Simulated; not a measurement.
**Molecular dynamics of WH3ClOF3 (part 1 of 3)**

System: WH3ClOF3, multiplicity 2.
Method: UKS PBE/def2-SVP.

It belongs to a series of runs on one base structure; here: dynamics from the highest image of the converged band. Figures and captions count atoms from 1; the log counts them from 0 in places.

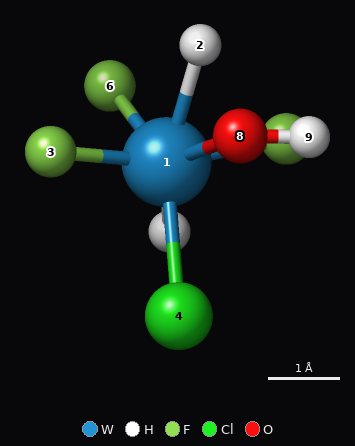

*The structure as given in the input (ball-and-stick view, seen at a tilt; atoms are numbered from 1 in the order of the input). Sticks mark near contacts.*

Bond lengths as drawn: Cl–W 2.33 Å, F–W 1.87 to 1.91 Å, H–O 0.98 Å, H–W 1.71 to 1.85 Å and O–W 2.02 Å.

**Input file**
```yaml
crystal:
  periodic: [false, false, false]
  atoms:
    - { symbol: W, position_ang: [0.134932, -0.061345, 0.424443] }
    - { symbol: H, position_ang: [0.070632, -1.366415, 1.73776] }
    - { symbol: F, position_ang: [2.00279, -0.116244, 0.463576] }
    - { symbol: Cl, position_ang: [0.228286, 2.27006, 0.39512] }
    - { symbol: F, position_ang: [-1.72269, -0.423017, 0.644549] }
    - { symbol: F, position_ang: [0.305473, -1.600542, -0.653842] }
    - { symbol: H, position_ang: [-0.579185, 0.425166, -1.050479] }
    - { symbol: O, position_ang: [-0.022925, 0.254265, 2.413066] }
    - { symbol: H, position_ang: [-0.931716, 0.356972, 2.772908] }
magnetization:
  spin_polarized: true
  initial_magnetization: 1
basis:
  gaussian: { orbitals: def2-SVP }
hamiltonian:
  xc: pbe
md:
  timestep: 0.5
  n_steps: 200
  ensemble: nve
  temperature: 300.0
  initial_velocities: maxwell_boltzmann
  seed: 5390
```

Machine: 4 threads of Intel Xeon (Sapphire Rapids), 32 GiB of memory available, shared host.

Command:
```bash
dft run input.yaml --threads 4 --pin off --max-ram 5120MiB --backend cpu --events-out ev --progress --plain --runs-dir out
```

**The program's output**
```
Engine: dft, x86_64-unknown-linux-gnu
Functional definition: PBE
  parameter kappa = 0.804
  parameter beta = 0.06672455060314922
  exchange = pbe_x(kappa = kappa, mu = beta*pi^2/3)
  correlation = pbe_c(beta = beta)
1263 factors; their error is unknown
mean field evaluation 1: about -24561.5039 eV, gradient 5.5e1 eV
mean field evaluation 2: about -24348.3846 eV, gradient 2.0e2 eV
mean field evaluation 4: about -24568.7894 eV, gradient 3.0e1 eV
mean field evaluation 8: about -24572.2488 eV, gradient 1.5e0 eV
mean field evaluation 16: about -24572.1878 eV, gradient 1.5e-2 eV
mean field -24572.18776169 eV, -903.0112446151 hartree, gradient 1.0e-5 eV, S^2 0.754857; 1 other end points of the search recorded, 0 dependent functions left out
the calculation of the forces begins
reference -24572.18783262 eV, -903.0112472218 hartree; 35, 34 occupied and 86, 87 virtual orbitals, 1263 factors
md step     0: t =     0.00 fs  T =   300.0 K  F+E_penalty+E_count = -24572.18776169 eV  E_kin = 0.271446 eV  conserved = -24571.91631569 eV  (52 SCF iters)
these checks for a lower state are left out or cut short: starts, cluster_reference, orbital_swaps, neighbouring_geometries, increment
1263 factors; their error is unknown
mean field evaluation 32: about -24572.1861 eV, gradient 1.2e-1 eV
mean field -24572.18612098 eV, -903.0111843200 hartree, gradient 2.3e-5 eV, S^2 0.754643; 0 other end points of the search recorded, 0 dependent functions left out
the calculation of the forces begins
reference -24572.18619191 eV, -903.0111869266 hartree; 35, 34 occupied and 86, 87 virtual orbitals, 1263 factors
md step     1: t =     0.50 fs  T =   298.2 K  F+E_penalty+E_count = -24572.18612098 eV  E_kin = 0.269806 eV  conserved = -24571.91631526 eV  (41 SCF iters)
[... from here on the SCF iterations and repeated set-up lines of each step are left out, up to the last step ...]
md step     2: t =     1.00 fs  T =   292.6 K  F+E_penalty+E_count = -24572.18101296 eV  E_kin = 0.264717 eV  conserved = -24571.91629575 eV  (41 SCF iters)
md step     3: t =     1.50 fs  T =   283.5 K  F+E_penalty+E_count = -24572.17278311 eV  E_kin = 0.256523 eV  conserved = -24571.91625990 eV  (41 SCF iters)
md step     4: t =     2.00 fs  T =   271.7 K  F+E_penalty+E_count = -24572.16203413 eV  E_kin = 0.245822 eV  conserved = -24571.91621239 eV  (41 SCF iters)
md step     5: t =     2.50 fs  T =   257.9 K  F+E_penalty+E_count = -24572.14954916 eV  E_kin = 0.233390 eV  conserved = -24571.91615914 eV  (42 SCF iters)
md step     6: t =     3.00 fs  T =   243.2 K  F+E_penalty+E_count = -24572.13620066 eV  E_kin = 0.220095 eV  conserved = -24571.91610533 eV  (40 SCF iters)
md step     7: t =     3.50 fs  T =   228.6 K  F+E_penalty+E_count = -24572.12286412 eV  E_kin = 0.206808 eV  conserved = -24571.91605599 eV  (41 SCF iters)
md step     8: t =     4.00 fs  T =   214.8 K  F+E_penalty+E_count = -24572.11033975 eV  E_kin = 0.194325 eV  conserved = -24571.91601524 eV  (41 SCF iters)
md step     9: t =     4.50 fs  T =   202.6 K  F+E_penalty+E_count = -24572.09928548 eV  E_kin = 0.183299 eV  conserved = -24571.91598672 eV  (41 SCF iters)
md step    10: t =     5.00 fs  T =   192.5 K  F+E_penalty+E_count = -24572.09015974 eV  E_kin = 0.174187 eV  conserved = -24571.91597317 eV  (39 SCF iters)
md step    11: t =     5.50 fs  T =   184.8 K  F+E_penalty+E_count = -24572.08317921 eV  E_kin = 0.167203 eV  conserved = -24571.91597594 eV  (40 SCF iters)
md step    12: t =     6.00 fs  T =   179.4 K  F+E_penalty+E_count = -24572.07829983 eV  E_kin = 0.162306 eV  conserved = -24571.91599415 eV  (38 SCF iters)
md step    13: t =     6.50 fs  T =   176.0 K  F+E_penalty+E_count = -24572.07523087 eV  E_kin = 0.159206 eV  conserved = -24571.91602446 eV  (39 SCF iters)
md step    14: t =     7.00 fs  T =   174.0 K  F+E_penalty+E_count = -24572.07348620 eV  E_kin = 0.157425 eV  conserved = -24571.91606168 eV  (38 SCF iters)
md step    15: t =     7.50 fs  T =   172.8 K  F+E_penalty+E_count = -24572.07246758 eV  E_kin = 0.156369 eV  conserved = -24571.91609891 eV  (39 SCF iters)
md step    16: t =     8.00 fs  T =   171.8 K  F+E_penalty+E_count = -24572.07156983 eV  E_kin = 0.155440 eV  conserved = -24571.91612948 eV  (41 SCF iters)
md step    17: t =     8.50 fs  T =   170.4 K  F+E_penalty+E_count = -24572.07028670 eV  E_kin = 0.154139 eV  conserved = -24571.91614816 eV  (40 SCF iters)
md step    18: t =     9.00 fs  T =   168.1 K  F+E_penalty+E_count = -24572.06829667 eV  E_kin = 0.152145 eV  conserved = -24571.91615191 eV  (40 SCF iters)
md step    19: t =     9.50 fs  T =   165.1 K  F+E_penalty+E_count = -24572.06551044 eV  E_kin = 0.149369 eV  conserved = -24571.91614104 eV  (41 SCF iters)
md step    20: t =    10.00 fs  T =   161.3 K  F+E_penalty+E_count = -24572.06206717 eV  E_kin = 0.145948 eV  conserved = -24571.91611902 eV  (41 SCF iters)
md step    21: t =    10.50 fs  T =   157.1 K  F+E_penalty+E_count = -24572.05828136 eV  E_kin = 0.142190 eV  conserved = -24571.91609147 eV  (41 SCF iters)
md step    22: t =    11.00 fs  T =   153.1 K  F+E_penalty+E_count = -24572.05455597 eV  E_kin = 0.138491 eV  conserved = -24571.91606447 eV  (41 SCF iters)
md step    23: t =    11.50 fs  T =   149.5 K  F+E_penalty+E_count = -24572.05128827 eV  E_kin = 0.135246 eV  conserved = -24571.91604249 eV  (41 SCF iters)
md step    24: t =    12.00 fs  T =   146.7 K  F+E_penalty+E_count = -24572.04879770 eV  E_kin = 0.132769 eV  conserved = -24571.91602892 eV  (40 SCF iters)
md step    25: t =    12.50 fs  T =   145.1 K  F+E_penalty+E_count = -24572.04728601 eV  E_kin = 0.131264 eV  conserved = -24571.91602234 eV  (54 SCF iters)
md step    26: t =    13.00 fs  T =   144.6 K  F+E_penalty+E_count = -24572.04684254 eV  E_kin = 0.130820 eV  conserved = -24571.91602205 eV  (41 SCF iters)
md step    27: t =    13.50 fs  T =   145.3 K  F+E_penalty+E_count = -24572.04746322 eV  E_kin = 0.131437 eV  conserved = -24571.91602604 eV  (41 SCF iters)
md step    28: t =    14.00 fs  T =   147.0 K  F+E_penalty+E_count = -24572.04907652 eV  E_kin = 0.133043 eV  conserved = -24571.91603386 eV  (41 SCF iters)
md step    29: t =    14.50 fs  T =   149.8 K  F+E_penalty+E_count = -24572.05155342 eV  E_kin = 0.135508 eV  conserved = -24571.91604568 eV  (41 SCF iters)
md step    30: t =    15.00 fs  T =   153.2 K  F+E_penalty+E_count = -24572.05470443 eV  E_kin = 0.138642 eV  conserved = -24571.91606223 eV  (40 SCF iters)
md step    31: t =    15.50 fs  T =   157.1 K  F+E_penalty+E_count = -24572.05827046 eV  E_kin = 0.142187 eV  conserved = -24571.91608329 eV  (40 SCF iters)
md step    32: t =    16.00 fs  T =   161.2 K  F+E_penalty+E_count = -24572.06192457 eV  E_kin = 0.145817 eV  conserved = -24571.91610733 eV  (40 SCF iters)
md step    33: t =    16.50 fs  T =   164.9 K  F+E_penalty+E_count = -24572.06529603 eV  E_kin = 0.149165 eV  conserved = -24571.91613088 eV  (38 SCF iters)
md step    34: t =    17.00 fs  T =   167.8 K  F+E_penalty+E_count = -24572.06802254 eV  E_kin = 0.151873 eV  conserved = -24571.91614923 eV  (37 SCF iters)
md step    35: t =    17.50 fs  T =   169.8 K  F+E_penalty+E_count = -24572.06982295 eV  E_kin = 0.153666 eV  conserved = -24571.91615729 eV  (37 SCF iters)
md step    36: t =    18.00 fs  T =   170.7 K  F+E_penalty+E_count = -24572.07057372 eV  E_kin = 0.154422 eV  conserved = -24571.91615183 eV  (38 SCF iters)
md step    37: t =    18.50 fs  T =   170.5 K  F+E_penalty+E_count = -24572.07036151 eV  E_kin = 0.154229 eV  conserved = -24571.91613214 eV  (40 SCF iters)
md step    38: t =    19.00 fs  T =   169.5 K  F+E_penalty+E_count = -24572.06949083 eV  E_kin = 0.153389 eV  conserved = -24571.91610165 eV  (40 SCF iters)
md step    39: t =    19.50 fs  T =   168.4 K  F+E_penalty+E_count = -24572.06843092 eV  E_kin = 0.152364 eV  conserved = -24571.91606736 eV  (40 SCF iters)
md step    40: t =    20.00 fs  T =   167.6 K  F+E_penalty+E_count = -24572.06770944 eV  E_kin = 0.151672 eV  conserved = -24571.91603787 eV  (40 SCF iters)
md step    41: t =    20.50 fs  T =   167.7 K  F+E_penalty+E_count = -24572.06778071 eV  E_kin = 0.151760 eV  conserved = -24571.91602088 eV  (40 SCF iters)
md step    42: t =    21.00 fs  T =   169.0 K  F+E_penalty+E_count = -24572.06890838 eV  E_kin = 0.152888 eV  conserved = -24571.91602060 eV  (40 SCF iters)
md step    43: t =    21.50 fs  T =   171.4 K  F+E_penalty+E_count = -24572.07110044 eV  E_kin = 0.155063 eV  conserved = -24571.91603707 eV  (39 SCF iters)
md step    44: t =    22.00 fs  T =   174.7 K  F+E_penalty+E_count = -24572.07411203 eV  E_kin = 0.158047 eV  conserved = -24571.91606518 eV  (39 SCF iters)
md step    45: t =    22.50 fs  T =   178.4 K  F+E_penalty+E_count = -24572.07751387 eV  E_kin = 0.161415 eV  conserved = -24571.91609886 eV  (41 SCF iters)
md step    46: t =    23.00 fs  T =   182.0 K  F+E_penalty+E_count = -24572.08079027 eV  E_kin = 0.164659 eV  conserved = -24571.91613142 eV  (38 SCF iters)
md step    47: t =    23.50 fs  T =   184.9 K  F+E_penalty+E_count = -24572.08343902 eV  E_kin = 0.167281 eV  conserved = -24571.91615786 eV  (38 SCF iters)
md step    48: t =    24.00 fs  T =   186.6 K  F+E_penalty+E_count = -24572.08504441 eV  E_kin = 0.168868 eV  conserved = -24571.91617601 eV  (38 SCF iters)
md step    49: t =    24.50 fs  T =   186.9 K  F+E_penalty+E_count = -24572.08531154 eV  E_kin = 0.169126 eV  conserved = -24571.91618552 eV  (38 SCF iters)
md step    50: t =    25.00 fs  T =   185.5 K  F+E_penalty+E_count = -24572.08407035 eV  E_kin = 0.167882 eV  conserved = -24571.91618804 eV  (38 SCF iters)
md step    51: t =    25.50 fs  T =   182.4 K  F+E_penalty+E_count = -24572.08125823 eV  E_kin = 0.165075 eV  conserved = -24571.91618370 eV  (38 SCF iters)
md step    52: t =    26.00 fs  T =   177.6 K  F+E_penalty+E_count = -24572.07690835 eV  E_kin = 0.160734 eV  conserved = -24571.91617463 eV  (40 SCF iters)
md step    53: t =    26.50 fs  T =   171.3 K  F+E_penalty+E_count = -24572.07113819 eV  E_kin = 0.154979 eV  conserved = -24571.91615954 eV  (53 SCF iters)
md step    54: t =    27.00 fs  T =   163.6 K  F+E_penalty+E_count = -24572.06415872 eV  E_kin = 0.148020 eV  conserved = -24571.91613829 eV  (40 SCF iters)
md step    55: t =    27.50 fs  T =   154.9 K  F+E_penalty+E_count = -24572.05628159 eV  E_kin = 0.140171 eV  conserved = -24571.91611099 eV  (39 SCF iters)
md step    56: t =    28.00 fs  T =   145.7 K  F+E_penalty+E_count = -24572.04791813 eV  E_kin = 0.131839 eV  conserved = -24571.91607916 eV  (42 SCF iters)
md step    57: t =    28.50 fs  T =   136.5 K  F+E_penalty+E_count = -24572.03955620 eV  E_kin = 0.123510 eV  conserved = -24571.91604578 eV  (42 SCF iters)
md step    58: t =    29.00 fs  T =   127.9 K  F+E_penalty+E_count = -24572.03171334 eV  E_kin = 0.115699 eV  conserved = -24571.91601472 eV  (42 SCF iters)
md step    59: t =    29.50 fs  T =   120.3 K  F+E_penalty+E_count = -24572.02487645 eV  E_kin = 0.108887 eV  conserved = -24571.91598941 eV  (41 SCF iters)
md step    60: t =    30.00 fs  T =   114.4 K  F+E_penalty+E_count = -24572.01944758 eV  E_kin = 0.103476 eV  conserved = -24571.91597189 eV  (40 SCF iters)
md step    61: t =    30.50 fs  T =   110.2 K  F+E_penalty+E_count = -24572.01571281 eV  E_kin = 0.099751 eV  conserved = -24571.91596190 eV  (42 SCF iters)
md step    62: t =    31.00 fs  T =   108.2 K  F+E_penalty+E_count = -24572.01384177 eV  E_kin = 0.097884 eV  conserved = -24571.91595820 eV  (41 SCF iters)
md step    63: t =    31.50 fs  T =   108.3 K  F+E_penalty+E_count = -24572.01390647 eV  E_kin = 0.097947 eV  conserved = -24571.91595929 eV  (41 SCF iters)
md step    64: t =    32.00 fs  T =   110.5 K  F+E_penalty+E_count = -24572.01590290 eV  E_kin = 0.099938 eV  conserved = -24571.91596460 eV  (41 SCF iters)
md step    65: t =    32.50 fs  T =   114.7 K  F+E_penalty+E_count = -24572.01975910 eV  E_kin = 0.103784 eV  conserved = -24571.91597479 eV  (41 SCF iters)
md step    66: t =    33.00 fs  T =   120.8 K  F+E_penalty+E_count = -24572.02532525 eV  E_kin = 0.109334 eV  conserved = -24571.91599105 eV  (40 SCF iters)
md step    67: t =    33.50 fs  T =   128.6 K  F+E_penalty+E_count = -24572.03235448 eV  E_kin = 0.116340 eV  conserved = -24571.91601416 eV  (40 SCF iters)
md step    68: t =    34.00 fs  T =   137.5 K  F+E_penalty+E_count = -24572.04048983 eV  E_kin = 0.124446 eV  conserved = -24571.91604355 eV  (40 SCF iters)
md step    69: t =    34.50 fs  T =   147.2 K  F+E_penalty+E_count = -24572.04927254 eV  E_kin = 0.133196 eV  conserved = -24571.91607672 eV  (41 SCF iters)
md step    70: t =    35.00 fs  T =   157.0 K  F+E_penalty+E_count = -24572.05817989 eV  E_kin = 0.142070 eV  conserved = -24571.91610952 eV  (41 SCF iters)
md step    71: t =    35.50 fs  T =   166.4 K  F+E_penalty+E_count = -24572.06668920 eV  E_kin = 0.150552 eV  conserved = -24571.91613694 eV  (41 SCF iters)
md step    72: t =    36.00 fs  T =   174.8 K  F+E_penalty+E_count = -24572.07435513 eV  E_kin = 0.158200 eV  conserved = -24571.91615491 eV  (42 SCF iters)
md step    73: t =    36.50 fs  T =   182.0 K  F+E_penalty+E_count = -24572.08087769 eV  E_kin = 0.164717 eV  conserved = -24571.91616060 eV  (42 SCF iters)
md step    74: t =    37.00 fs  T =   187.9 K  F+E_penalty+E_count = -24572.08614329 eV  E_kin = 0.169989 eV  conserved = -24571.91615452 eV  (42 SCF iters)
md step    75: t =    37.50 fs  T =   192.4 K  F+E_penalty+E_count = -24572.09022065 eV  E_kin = 0.174081 eV  conserved = -24571.91613970 eV  (41 SCF iters)
md step    76: t =    38.00 fs  T =   195.8 K  F+E_penalty+E_count = -24572.09331496 eV  E_kin = 0.177194 eV  conserved = -24571.91612119 eV  (42 SCF iters)
md step    77: t =    38.50 fs  T =   198.5 K  F+E_penalty+E_count = -24572.09569447 eV  E_kin = 0.179590 eV  conserved = -24571.91610419 eV  (41 SCF iters)
md step    78: t =    39.00 fs  T =   200.6 K  F+E_penalty+E_count = -24572.09761612 eV  E_kin = 0.181524 eV  conserved = -24571.91609168 eV  (41 SCF iters)
md step    79: t =    39.50 fs  T =   202.5 K  F+E_penalty+E_count = -24572.09927752 eV  E_kin = 0.183193 eV  conserved = -24571.91608427 eV  (82 SCF iters)
md step    80: t =    40.00 fs  T =   204.2 K  F+E_penalty+E_count = -24572.10080646 eV  E_kin = 0.184725 eV  conserved = -24571.91608146 eV  (43 SCF iters)
md step    81: t =    40.50 fs  T =   205.8 K  F+E_penalty+E_count = -24572.10227851 eV  E_kin = 0.186199 eV  conserved = -24571.91608000 eV  (41 SCF iters)
md step    82: t =    41.00 fs  T =   207.4 K  F+E_penalty+E_count = -24572.10375377 eV  E_kin = 0.187676 eV  conserved = -24571.91607776 eV  (42 SCF iters)
md step    83: t =    41.50 fs  T =   209.1 K  F+E_penalty+E_count = -24572.10530389 eV  E_kin = 0.189230 eV  conserved = -24571.91607438 eV  (42 SCF iters)
md step    84: t =    42.00 fs  T =   211.0 K  F+E_penalty+E_count = -24572.10701933 eV  E_kin = 0.190949 eV  conserved = -24571.91607002 eV  (42 SCF iters)
md step    85: t =    42.50 fs  T =   213.2 K  F+E_penalty+E_count = -24572.10899983 eV  E_kin = 0.192934 eV  conserved = -24571.91606591 eV  (42 SCF iters)
md step    86: t =    43.00 fs  T =   215.8 K  F+E_penalty+E_count = -24572.11133279 eV  E_kin = 0.195270 eV  conserved = -24571.91606323 eV  (41 SCF iters)
md step    87: t =    43.50 fs  T =   218.8 K  F+E_penalty+E_count = -24572.11407395 eV  E_kin = 0.198012 eV  conserved = -24571.91606230 eV  (40 SCF iters)
md step    88: t =    44.00 fs  T =   222.3 K  F+E_penalty+E_count = -24572.11724063 eV  E_kin = 0.201178 eV  conserved = -24571.91606252 eV  (41 SCF iters)
md step    89: t =    44.50 fs  T =   226.3 K  F+E_penalty+E_count = -24572.12082123 eV  E_kin = 0.204759 eV  conserved = -24571.91606261 eV  (40 SCF iters)
md step    90: t =    45.00 fs  T =   230.7 K  F+E_penalty+E_count = -24572.12479762 eV  E_kin = 0.208737 eV  conserved = -24571.91606099 eV  (40 SCF iters)
md step    91: t =    45.50 fs  T =   235.5 K  F+E_penalty+E_count = -24572.12917105 eV  E_kin = 0.213114 eV  conserved = -24571.91605693 eV  (40 SCF iters)
md step    92: t =    46.00 fs  T =   240.9 K  F+E_penalty+E_count = -24572.13397738 eV  E_kin = 0.217927 eV  conserved = -24571.91605071 eV  (42 SCF iters)
md step    93: t =    46.50 fs  T =   246.7 K  F+E_penalty+E_count = -24572.13928358 eV  E_kin = 0.223239 eV  conserved = -24571.91604497 eV  (41 SCF iters)
md step    94: t =    47.00 fs  T =   253.2 K  F+E_penalty+E_count = -24572.14515798 eV  E_kin = 0.229116 eV  conserved = -24571.91604239 eV  (42 SCF iters)
md step    95: t =    47.50 fs  T =   260.4 K  F+E_penalty+E_count = -24572.15162887 eV  E_kin = 0.235583 eV  conserved = -24571.91604577 eV  (42 SCF iters)
md step    96: t =    48.00 fs  T =   268.1 K  F+E_penalty+E_count = -24572.15864391 eV  E_kin = 0.242587 eV  conserved = -24571.91605675 eV  (42 SCF iters)
md step    97: t =    48.50 fs  T =   276.3 K  F+E_penalty+E_count = -24572.16604898 eV  E_kin = 0.249974 eV  conserved = -24571.91607473 eV  (42 SCF iters)
md step    98: t =    49.00 fs  T =   284.6 K  F+E_penalty+E_count = -24572.17359680 eV  E_kin = 0.257500 eV  conserved = -24571.91609721 eV  (43 SCF iters)
md step    99: t =    49.50 fs  T =   292.7 K  F+E_penalty+E_count = -24572.18097998 eV  E_kin = 0.264859 eV  conserved = -24571.91612063 eV  (42 SCF iters)
md step   100: t =    50.00 fs  T =   300.3 K  F+E_penalty+E_count = -24572.18787670 eV  E_kin = 0.271733 eV  conserved = -24571.91614381 eV  (42 SCF iters)
md step   101: t =    50.50 fs  T =   307.0 K  F+E_penalty+E_count = -24572.19398272 eV  E_kin = 0.277818 eV  conserved = -24571.91616435 eV  (40 SCF iters)
md step   102: t =    51.00 fs  T =   312.6 K  F+E_penalty+E_count = -24572.19903430 eV  E_kin = 0.282852 eV  conserved = -24571.91618244 eV  (39 SCF iters)
md step   103: t =    51.50 fs  T =   316.8 K  F+E_penalty+E_count = -24572.20280876 eV  E_kin = 0.286611 eV  conserved = -24571.91619777 eV  (40 SCF iters)
md step   104: t =    52.00 fs  T =   319.3 K  F+E_penalty+E_count = -24572.20512157 eV  E_kin = 0.288911 eV  conserved = -24571.91621014 eV  (40 SCF iters)
md step   105: t =    52.50 fs  T =   320.1 K  F+E_penalty+E_count = -24572.20582719 eV  E_kin = 0.289609 eV  conserved = -24571.91621848 eV  (41 SCF iters)
md step   106: t =    53.00 fs  T =   319.0 K  F+E_penalty+E_count = -24572.20483454 eV  E_kin = 0.288614 eV  conserved = -24571.91622075 eV  (41 SCF iters)
md step   107: t =    53.50 fs  T =   316.0 K  F+E_penalty+E_count = -24572.20213826 eV  E_kin = 0.285924 eV  conserved = -24571.91621430 eV  (41 SCF iters)
```

Run time: the PBE/def2-SVP dynamics run behind this (9 atoms in its input) took 5.8 min (wall time) on 4 threads of Intel Xeon Platinum 8488C (Sapphire Rapids). The machine was shared with other jobs. The program was a development build.
